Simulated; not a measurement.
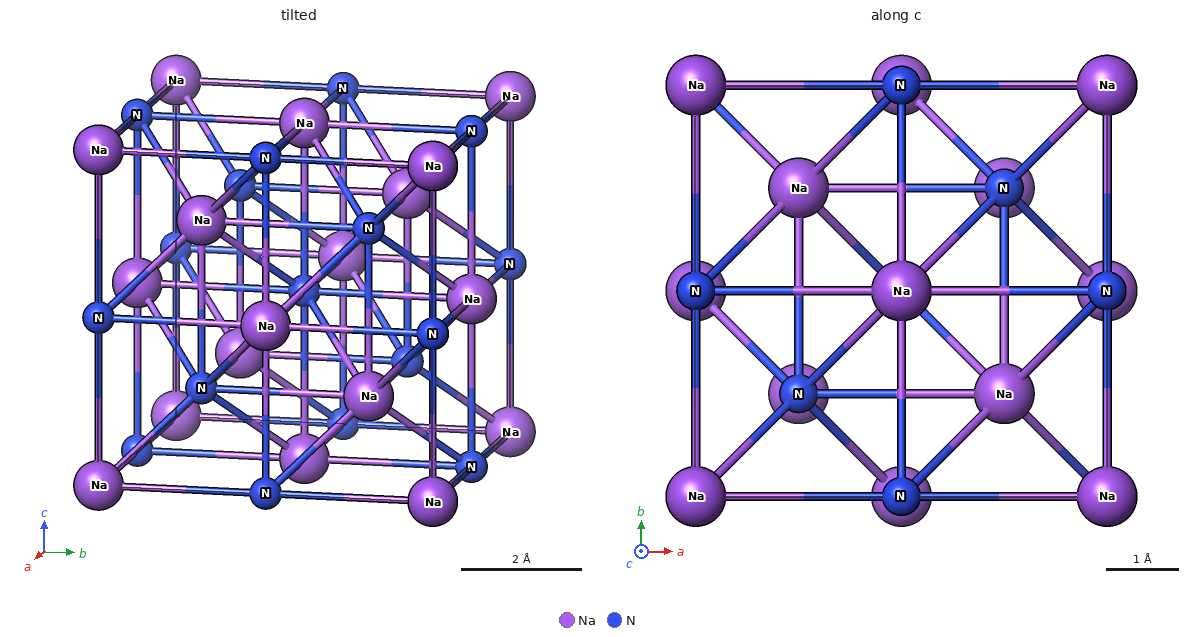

An orthographic ball-and-stick view of the structure, slightly off an axis and along the c axis. The outline marks the conventional unit cell. Cell: a = 5.73 Å, b = 5.73 Å, c = 5.73 Å, α = 90.00°, β = 90.00°, γ = 90.00°.

The structure was taken from a structure type filled with these elements by a generator (whether the compound takes this form wasn't checked). Earlier steps of the study may have refined or changed the cell and positions. It was the input of a calculation with the program.

Question: Describe the arrangement of the atoms.

Answer: The stoichiometry is NaN. The structure has Fd-3m (No. 227) symmetry and a face-centred cubic lattice. Cell content 8 Na, 8 N; Z = 8. The N atoms are each bonded to ten Na at about 2.5 to 2.9 Å. The bonds build a three-dimensional framework.

All computed values are from DFT PBE, scalar-relativistic, plane waves, PAW. Settings: plane waves up to 420 eV, k-points about 0.14 Å⁻¹ apart, Gaussian smearing of 0.1 eV, no spin polarisation.

Question: What does the calculation say: metal or gapped?

Answer: A metal: bands cross the Fermi level.

Question: How charged are the atoms, by the Bader scheme?

Answer: Na +0.81 e; N -0.81 e.

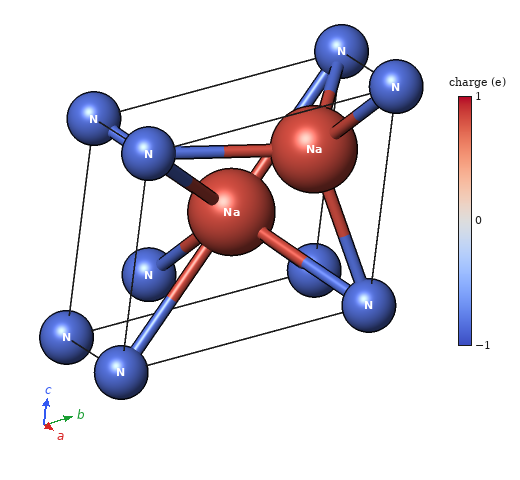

The atoms coloured by those charges. The run's cell of 4 atoms is drawn, so axes and origin can differ from the first picture.

Question: Do the forces and the stress vanish for this geometry?

Answer: Yes. All forces vanish to within 0.01 eV/Å. The pressure is 0.0 GPa, close to zero.

Time and hardware: the PBE single point behind this (4 atoms in its input) took 27 s of wall time on one thread of Arm Neoverse V1, with a peak memory of 0.37 GiB. Command: `dft run input.yaml --threads 1 --pin off --max-ram 2048MiB --backend cpu --events-out ev --progress --plain --runs-dir out`. The host was shared, and the program was a development build.
